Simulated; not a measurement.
# C2H6AlCl: the cost of one run

Program: an electronic-structure code, Gaussian basis. Level of theory: PBE0-D4/def2-TZVP structures, single points in def2-TZVPP, no counterpoise correction. These are calculated values, not measurements.

Levels: SPW92, PBE-D4, BLYP-D4, r2SCAN-D4, B97M-V, PBE0-D4, B3LYP-D4, r2SCAN0-D4, BHLYP-D4, CAM-B3LYP-D4, wB97X-V, wB97M-V, B2PLYP, PBE-QIDH, RPA on PBE, Hartree-Fock, MP2, CCSD, CCSD(T).

Cores are frozen in the correlated methods. B3LYP uses VWN-RPA correlation. B2PLYP carries no dispersion term here.

93 further runs of the same task are left out: 93 set aside as unsound or not needed.

### 1 The starting structure

The complex: 20 atoms, charge 0, spin multiplicity 1.

Atoms are counted from 1 here; the program's logs count them from 0.

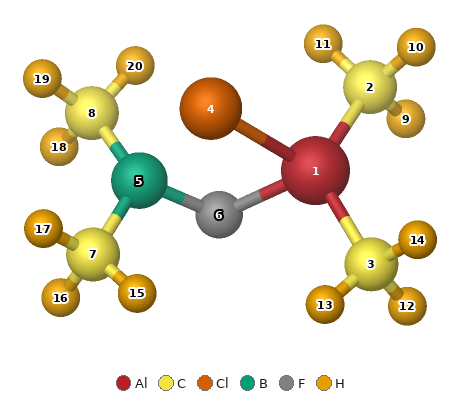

As it starts; aluminium red, carbon yellow, chlorine orange, boron teal, fluorine grey, hydrogen amber; atoms are numbered from 1 in the order of the file.

Coordinates:

| atom | x (Å) | y (Å) | z (Å) |
| --- | --- | --- | --- |
| Al1 | -1.03268 | -0.72312 | -0.48197 |
| C2 | -1.88382 | -1.91198 | 0.79544 |
| C3 | -1.14759 | -0.81716 | -2.41783 |
| Cl4 | -1.05486 | 1.42544 | 0.24467 |
| B5 | 0.97628 | 0.85258 | 0.51375 |
| F6 | 0.75821 | -0.55154 | -0.01322 |
| C7 | 1.81510 | 1.69744 | -0.50427 |
| C8 | 1.22933 | 0.82654 | 2.05945 |
| H9 | -1.61960 | -2.95775 | 0.60867 |
| H10 | -2.97449 | -1.84298 | 0.73262 |
| H11 | -1.60139 | -1.67721 | 1.82523 |
| H12 | -0.84225 | -1.79985 | -2.79117 |
| H13 | -0.51684 | -0.06730 | -2.90280 |
| H14 | -2.17382 | -0.65104 | -2.76061 |
| H15 | 1.46163 | 1.60785 | -1.53383 |
| H16 | 2.85858 | 1.36327 | -0.47946 |
| H17 | 1.81000 | 2.75638 | -0.23557 |
| H18 | 2.23507 | 0.43817 | 2.25608 |
| H19 | 1.18467 | 1.83273 | 2.48270 |
| H20 | 0.51858 | 0.19942 | 2.60214 |

Its parts: C₂H₆AlCl holds atoms 1, 2, 3, 4, 9, 10, 11, 12, 13, 14; C₂H₆BF holds atoms 5, 6, 7, 8, 15, 16, 17, 18, 19, 20. Each part counts its atoms afresh in its own runs.

### 2 Relaxing C₂H₆AlCl alone

Contents of relax-a/in.yaml:

```yaml
crystal:
  periodic: [false, false, false]
  atoms:
    - {symbol: Al, position_ang: [-1.032678, -0.723120, -0.481973]}
    - {symbol: C, position_ang: [-1.883822, -1.911978, 0.795442]}
    - {symbol: C, position_ang: [-1.147588, -0.817163, -2.417834]}
    - {symbol: Cl, position_ang: [-1.054856, 1.425437, 0.244672]}
    - {symbol: H, position_ang: [-1.619604, -2.957748, 0.608674]}
    - {symbol: H, position_ang: [-2.974491, -1.842982, 0.732616]}
    - {symbol: H, position_ang: [-1.601390, -1.677211, 1.825234]}
    - {symbol: H, position_ang: [-0.842245, -1.799850, -2.791172]}
    - {symbol: H, position_ang: [-0.516840, -0.067301, -2.902804]}
    - {symbol: H, position_ang: [-2.173822, -0.651043, -2.760608]}
basis:
  gaussian: {orbitals: def2-TZVP}
hamiltonian: {xc: pbe0, dispersion: d4}
relax: {f_tol: 0.005, max_steps: 200}
```

Run with:

```console
dft run in.yaml --threads 4 --pin off --events-out ev --progress --plain --max-ram 41984MiB --backend cuda --devices 0, --max-vram 37GiB
```

Q: Estimate wall time and peak memory on 1 × a share of an NVIDIA H100 with 4 threads of AMD EPYC 7R13, shared host.

About 26 s, with a peak of 1.1 GiB on the host.
